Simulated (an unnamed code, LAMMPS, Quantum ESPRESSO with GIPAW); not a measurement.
# What 39K and 11B NMR sees in a model borate glass

The model is a borate glass of 43 atoms, B16K2O25, relaxed by DFT.

```xyz
43
Lattice="8.6681 -2.8189 -0.7033 -2.8189 9.3496 1.0257 -0.7033 1.0257 7.5938" Properties=species:S:1:pos:R:3 pbc="T T T"
B     4.1402    0.8817    4.0068
B     1.7905    6.2785    7.0710
B     5.2704    1.0321    7.4043
B     5.7530    1.0944    2.1793
B     4.9832    5.3444    2.8251
B     3.6345    3.3095    0.8670
B    -1.1068    4.1931    7.1737
B     4.4583    3.4232    4.4594
B     6.0638    4.0204    0.9370
B     0.7630    2.8580    3.9986
B     4.0505   -0.5408    6.0971
B     0.3827    5.1029    5.3052
B     1.3463    2.7456    1.4857
B    -2.7542    9.6456    5.0196
B    -1.1573    5.5860    3.3174
B     5.6954    4.9860    5.9500
K     1.9693    7.1161    3.1854
K    -0.8741    9.6505    0.4896
O     0.7406    3.6736    5.0658
O     7.3142    3.5214    1.4991
O    -0.0347    5.7694    4.0673
O     4.8883    6.6481    3.4049
O     4.0408    0.4411    7.1165
O     3.8549   -0.2395    4.7783
O     0.6381    1.4911    4.2980
O     4.2891    4.2728    3.3922
O     6.2644    0.5840    1.0060
O     6.2355    0.9359    6.4409
O     0.9607    3.2562    2.6955
O     0.4380    2.5287    0.4904
O     1.5650    5.8555    5.8070
O     1.4327    7.5424    7.5762
O     5.0512    3.8033    5.6347
O    -0.6977    5.1238    6.3053
O     5.6791    5.5299    7.1771
O     5.6918    5.2515    1.6989
O     4.6038    0.5509    2.7396
O    -2.2766    8.5218    5.6701
O     2.4569    5.5556    8.0273
O     2.6725    2.3739    1.2624
O     6.5538    1.8280    3.0118
O     3.9100    2.1458    4.4514
O     4.9546    3.0213    0.9672
```

Atoms are numbered through the whole cell, in this order.

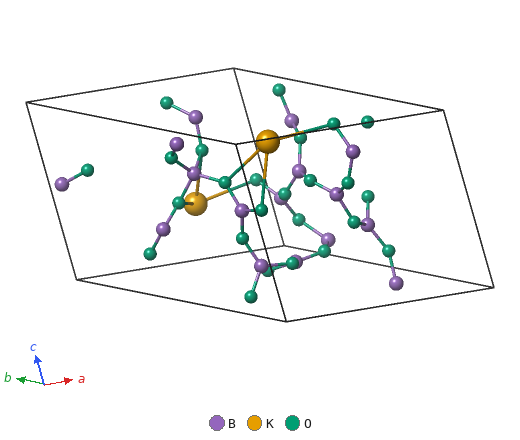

The relaxed model (boron purple, potassium orange, oxygen teal). Bonds to atoms that aren't drawn are left out.

```
atom  surroundings   further  mean bond (Å)  bridge angle (°)
  B1          B[3]  next 3 B          1.380               133
  B2          B[3]  next 3 B          1.377               138
  B3          B[3]  next 3 B          1.374               130
  B4          B[3]  next 3 B          1.379               132
  B5          B[3]  next 3 B          1.387               125
  B6          B[3]  next 3 B          1.378               132
  B7          B[3]  next 3 B          1.376               135
  B8          B[3]  next 3 B          1.378               136
  B9          B[4]  next 4 B          1.480               129
 B10          B[3]  next 3 B          1.375               141
 B11          B[3]  next 3 B          1.381               129
 B12          B[4]  next 4 B          1.480               131
 B13          B[3]  next 3 B          1.376               135
 B14          B[3]  next 3 B          1.376               127
 B15          B[3]  next 3 B          1.374               128
 B16          B[3]  next 3 B          1.376               130
 K17          K[8]         -          3.062                 -
 K18          K[8]         -          2.987                 -
```

Estimate the calculated NMR parameters of the sites listed (PBE; shieldings by GIPAW, field gradients by a separate PAW run).

To turn shieldings into shifts, lines fitted to measured solids are used. 11B: δ = (94.1 − σ) / 0.982, zero at BF3·OEt2, fitted to 4 measured sites in BN, Ca(BH4)2, CaB2Si2O8 and Na2Al2B2O7, with a scatter of 0.18 ppm (standard error over the points kept). Those crystals were relaxed in atoms and cell by the unnamed code on the PAW set used for this model (soft_2). The σ that goes into the line is σ_iso plus the shape term of a spherical sample, 6.9 ppm here. NaBH4 (an ordered model of a disordered phase, 8 ppm off the line) was left out of the boron fit.

σ_iso holds no macroscopic shape term. C_Q is for 39K and 11B.

```
atom  σ_iso (ppm)  span (ppm)  δ_iso (ppm)  C_Q (MHz)   η_Q
  B1         73.1        11.0         14.3       2.54  0.05
  B2         75.5        34.5         11.9       2.49  0.29
  B3         75.5         5.7         11.9       2.18  0.15
  B4         75.1        12.2         12.3       2.36  0.21
  B5         70.9        35.4         16.6       2.47  0.46
  B6         74.2        33.6         13.3       2.21  0.45
  B7         74.8        35.2         12.6       2.57  0.46
  B8         75.7        12.6         11.7       2.36  0.13
  B9         88.0         6.0         -0.9       0.34  0.96
 B10         77.4        36.9         10.0       2.13  0.56
 B11         72.2        13.9         15.3       2.60  0.16
 B12         89.1         7.6         -1.9      -0.34  0.05
 B13         72.6         7.8         14.8       2.70  0.04
 B14         74.8        17.0         12.6       2.38  0.01
 B15         72.1        22.9         15.4       2.35  0.39
 B16         73.2        28.3         14.2       2.42  0.35
 K17       1235.9        37.4            -      -3.40  0.02
 K18       1228.4        26.0            -      -2.48  0.25
```

Higher coordination shields B: the mean shift drops by 15 ppm for each further neighbour. Planar BO3 has the far larger coupling (P_Q 2.4 against 0.4 MHz), which broadens its line and pulls it towards the narrow BO4 line, the more so the weaker the magnet. A cell this small, quenched at 100 K/ps, samples local units but gives no reliable shares of them. Strain and the lack of motion tend to raise the couplings of tetrahedral and modifier sites above measured ones. The response used a single k-point, (¼, ¼, ¼). In tests on three oxide cells of about 25 atoms that left errors of 1 to 3.5 ppm on Si and Al, under 1 ppm on B, Li and H and 5 to 12 ppm on O (r.m.s., against a shifted 2×2×2 mesh); other nuclei were not tested. Spans missed by up to 10 ppm on Si and Al and by tens of ppm on O, so none are given for anions.

Measured cost of this study's runs, whether or not they are used above (PBE, K2B16O25, 43 atoms), on shared hosts:

| program | run | k-mesh | cutoff | hardware | wall time |
| --- | --- | --- | --- | --- | --- |
| unnamed code | SCF and fields at the nuclei | 2×2×2 | 420 eV | 8 threads of Arm Neoverse N1 | 21 s |

Each time is that of one step. Some steps read the files of earlier runs, which need not all be listed here.

[Logs are printed without paths, hosts, clocks, repeated set-up lines and the standing remarks that a program may print on its own settings, such as how far it seeks lower states.]

[Hosts, paths, dates, database ids (printed as entryN), source tags and the programs' standing remarks are cut or masked in the printed files.]

[Where a shifted k mesh is named, it is that of the shielding runs; field gradients and relaxations by the unnamed code can have run on the unshifted mesh.]

[This study's Quantum ESPRESSO runs used a patched development version (8.0dev).]
